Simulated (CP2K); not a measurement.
**PM6 run of C3H5BO (SMILES OCB1C=C1)**

What is the vertical electron affinity of C3H5BO at PM6? Input form: an ASE script.

The results are computed with CP2K 2026.2.

1 further run of the same task is left out (set aside as unsound or not needed).

## Step 1: The system as given

The species is C3H5BO (10 atoms), meant as a singlet with charge 0. As SMILES, `OCB1C=C1`. The shape is that of a GFN2-xTB optimisation. This is one conformer, not always the lowest.

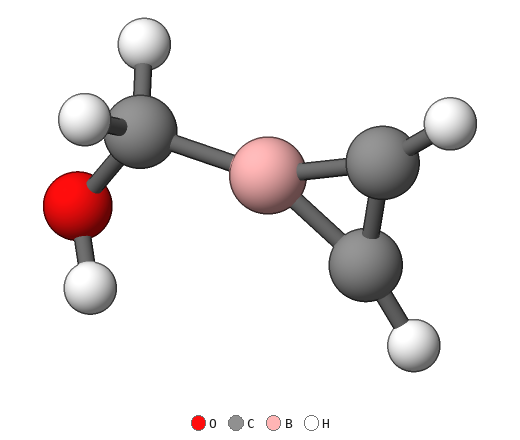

The structure, seen from a chosen angle (oxygen red, carbon grey, boron pink, hydrogen white).

## Step 2: Energy and gradient at PM6

molecule.xyz reads:

```xyz
10

O     -1.206840    -1.817440     0.364920
C     -0.219700    -1.215080    -0.472580
B      0.264890     0.216190    -0.047200
C      0.182130     1.445340     0.783570
C      1.109250     1.427720    -0.203130
H     -1.849440    -1.146100     0.612650
H      0.611100    -1.926950    -0.481660
H     -0.602640    -1.183160    -1.506710
H     -0.149260     2.118960     1.547400
H      1.860510     2.080530    -0.597250
```

cp2k_ase.py reads:

```python
import numpy as np
from ase.io import read
from ase.calculators.cp2k import CP2K

atoms = read("molecule.xyz")
atoms.set_cell([11.7, 12.0, 11.1])
atoms.center()
inp = """
&FORCE_EVAL
   METHOD QUICKSTEP
   &DFT
      # Quickstep
      &QS
         METHOD PM6
         EPS_DEFAULT 1.0E-10
         &SE
            &COULOMB
               CUTOFF [angstrom] 50
               RC_RANGE [angstrom] 0
            &END COULOMB
            &EXCHANGE
               CUTOFF [angstrom] 50
               RC_RANGE [angstrom] 0
            &END EXCHANGE
         &END SE
      &END QS
      # no periodic images
      &POISSON
         PERIODIC NONE
         POISSON_SOLVER ANALYTIC
      &END POISSON
      &SCF
         SCF_GUESS ATOMIC
         EPS_SCF 1.0E-07
         MAX_SCF 150
         ADDED_MOS 2
         &DIAGONALIZATION
            ALGORITHM STANDARD
         &END DIAGONALIZATION
         &MIXING
            METHOD DIRECT_P_MIXING
            ALPHA 0.4
         &END MIXING
      &END SCF
      # extra output
      &PRINT
         &MOMENTS
            PERIODIC F
            REFERENCE COM
            MAX_MOMENT 1
         &END MOMENTS
         &MO ON
            ENERGIES T
            OCCUPATION_NUMBERS T
            NDIGITS 6
            &EACH
               QS_SCF 0
            &END EACH
            ADD_LAST NUMERIC
         &END MO
         &HIRSHFELD OFF
         &END HIRSHFELD
      &END PRINT
   &END DFT
   &SUBSYS
   &END SUBSYS
&END FORCE_EVAL
"""
calc = CP2K(command="cp2k.psmp -s", label="qs", inp=inp, basis_set=None, basis_set_file=None, potential_file=None, pseudo_potential=None, xc=None, cutoff=None, max_scf=None, charge=None, uks=False,
            force_eval_method=None, print_level="LOW", poisson_solver=None, stress_tensor=False)
atoms.calc = calc
e = atoms.get_potential_energy()
f = atoms.get_forces()
print(f"energy = {e:.6f} eV")
print("forces (eV/angstrom):")
for s, v in zip(atoms.get_chemical_symbols(), f):
    print(f"{s:2s} {v[0]:10.5f} {v[1]:10.5f} {v[2]:10.5f}")
```

The run is started by

```sh
$ OMP_NUM_THREADS=1 python cp2k_ase.py
```

The program printed:

```text
energy = -779.872944 eV
forces (eV/angstrom):
O     0.40208    0.04166   -0.13309
C     0.08977    0.18778   -0.19459
B    -0.56909   -1.53492   -0.37381
C    -0.37155    0.90086    0.93782
C     0.92205    0.83896   -0.44575
H    -0.44001    0.17368    0.24683
H     0.29239   -0.13353    0.21612
H    -0.13208    0.19241   -0.06509
H    -0.01463   -0.33507   -0.18941
H    -0.17893   -0.33184    0.00096
```

qs.out, shortened:

```text
CP2K| version string:                                       CP2K version 2026.2
[...]
 GLOBAL| Method name                                                        CP2K
[...]
 GLOBAL| Run type                                                   ENERGY_FORCE
[...]
 *** WARNING in qs_kind_types.F:2264 :: Information provided in the input ***
 *** file regarding BASIS for KIND <O> will be ignored!                   ***
 *** WARNING in qs_kind_types.F:2264 :: Information provided in the input ***
 *** file regarding BASIS for KIND <C> will be ignored!                   ***
 *** WARNING in qs_kind_types.F:2264 :: Information provided in the input ***
 *** file regarding BASIS for KIND <B> will be ignored!                   ***
 *** WARNING in qs_kind_types.F:2264 :: Information provided in the input ***
 *** file regarding BASIS for KIND <H> will be ignored!                   ***
[...]
  *** SCF run converged in    22 steps ***
[...]
 SE_DIPOLE| Moment [Debye]         -0.42228455      -2.15358200       0.69153463
 SE_DIPOLE| Derivative [a.u.]       0.00000000       0.00000000       0.00000000
 ENERGY| Total FORCE_EVAL ( QS ) energy [hartree]            -28.659804608788193
[...]
```

It took 1.7 s on 1 thread of Intel Xeon Platinum 8259CL at 2.50GHz (Skylake/Cascade Lake), shared host; peak memory 0.19 GiB.

## Step 3: The doublet anion at the same level

molecule.xyz is that of step 2.

job.py reads:

```python
import numpy as np
from ase.io import read
from ase.calculators.cp2k import CP2K

atoms = read("molecule.xyz")
atoms.set_cell([11.7, 12.0, 11.1])
atoms.center()
inp = """
&FORCE_EVAL
 METHOD QS
 &DFT
  CHARGE -1
  MULTIPLICITY 2
  SPIN_POLARIZED T
  &QS
   METHOD PM6
   EPS_DEFAULT 1.0E-10
   &SE
    &COULOMB
     CUTOFF [angstrom] 50
     RC_RANGE [angstrom] 0
    &END COULOMB
    &EXCHANGE
     CUTOFF [angstrom] 50
     RC_RANGE [angstrom] 0
    &END EXCHANGE
   &END SE
  &END QS
  &POISSON
   PERIODIC NONE
   POISSON_SOLVER ANALYTIC
  &END POISSON
  &SCF
   SCF_GUESS ATOMIC
   EPS_SCF 1.0E-07
   MAX_SCF 30
   &OT
    MINIMIZER DIIS
    PRECONDITIONER FULL_SINGLE_INVERSE
   &END OT
   &OUTER_SCF
    EPS_SCF 1.0E-07
    MAX_SCF 8
   &END OUTER_SCF
  &END SCF
  &PRINT
   &MOMENTS
    PERIODIC F
    REFERENCE COM
    MAX_MOMENT 1
   &END MOMENTS
   &MO_CUBES
    NLUMO 3
    NHOMO -1
    WRITE_CUBE F
   &END MO_CUBES
   &HIRSHFELD OFF
   &END HIRSHFELD
  &END PRINT
 &END DFT
 &SUBSYS
 &END SUBSYS
&END FORCE_EVAL
"""
calculator = CP2K(command="cp2k.psmp -s", label="mol", inp=inp, basis_set=None, basis_set_file=None, potential_file=None, pseudo_potential=None, xc=None, cutoff=None, max_scf=None, charge=None, uks=False,
            force_eval_method=None, print_level="LOW", poisson_solver=None, stress_tensor=False)
atoms.calc = calculator
print("E / eV:", round(atoms.get_potential_energy(), 6))
forces = atoms.get_forces()
print(np.array2string(forces, precision=5, suppress_small=True))
print("largest force / (eV/A): %.4f" % np.linalg.norm(forces, axis=1).max())
```

The run is started by

```sh
$ OMP_NUM_THREADS=1 python job.py
```

The program printed:

```text
E / eV: -780.070813
[[-0.27085 -0.34268  0.03554]
 [ 0.70485  0.37911 -0.56135]
 [-0.0903   0.22328  0.11118]
 [-3.13107  0.48061  3.53959]
 [ 3.36682  0.34388 -3.34457]
 [-0.14874  0.23901  0.27191]
 [ 0.18754 -0.05612  0.28349]
 [-0.19228  0.17642  0.06233]
 [ 0.07145 -0.72682 -0.50464]
 [-0.49741 -0.71669  0.10652]]
largest force / (eV/A): 4.7581
```

mol.out, shortened:

```text
CP2K| version string:                                       CP2K version 2026.2
[...]
 GLOBAL| Method name                                                        CP2K
[...]
 GLOBAL| Run type                                                   ENERGY_FORCE
[...]
 *** WARNING in qs_kind_types.F:2264 :: Information provided in the input ***
 *** file regarding BASIS for KIND <O> will be ignored!                   ***
 *** WARNING in qs_kind_types.F:2264 :: Information provided in the input ***
 *** file regarding BASIS for KIND <C> will be ignored!                   ***
 *** WARNING in qs_kind_types.F:2264 :: Information provided in the input ***
 *** file regarding BASIS for KIND <B> will be ignored!                   ***
 *** WARNING in qs_kind_types.F:2264 :: Information provided in the input ***
 *** file regarding BASIS for KIND <H> will be ignored!                   ***
[...]
  *** SCF run converged in     3 steps ***
[...]
 SE_DIPOLE| Moment [Debye]          1.98654575       2.52641316       1.02752753
 SE_DIPOLE| Derivative [a.u.]       0.00000000       0.00000000       0.00000000
 *** WARNING in qs_scf_post_se.F:140 :: Printing of MO cube files not ***
 *** implemented for Semi-Empirical method.                           ***
 ENERGY| Total FORCE_EVAL ( QS ) energy [hartree]            -28.667076162262163
[...]
```

It took 4.2 s on 1 thread of Intel Xeon Platinum 8259CL at 2.50GHz (Skylake/Cascade Lake), shared host; peak memory 0.19 GiB.

## Step 4: Outcome

Level: PM6.

```
                                         quantity          value
                     singlet C3H5BO: total energy   -28.65980 Eh
                    singlet C3H5BO: dipole moment         2.30 D
                      singlet C3H5BO: HOMO energy      -10.36 eV
                      singlet C3H5BO: LUMO energy        0.48 eV
                    singlet C3H5BO: HOMO–LUMO gap       10.83 eV
                singlet C3H5BO: heat of formation  14.4 kcal/mol
                      doublet anion: total energy   -28.66708 Eh
                 doublet anion: heat of formation   9.9 kcal/mol
vertical electron affinity (to the doublet anion)       0.198 eV
```

**Reading.** At fixed nuclei the extra electron is bound by 0.20 eV (19.1 kJ/mol). A minimal valence basis can't be trusted even for the sign of an electron affinity.
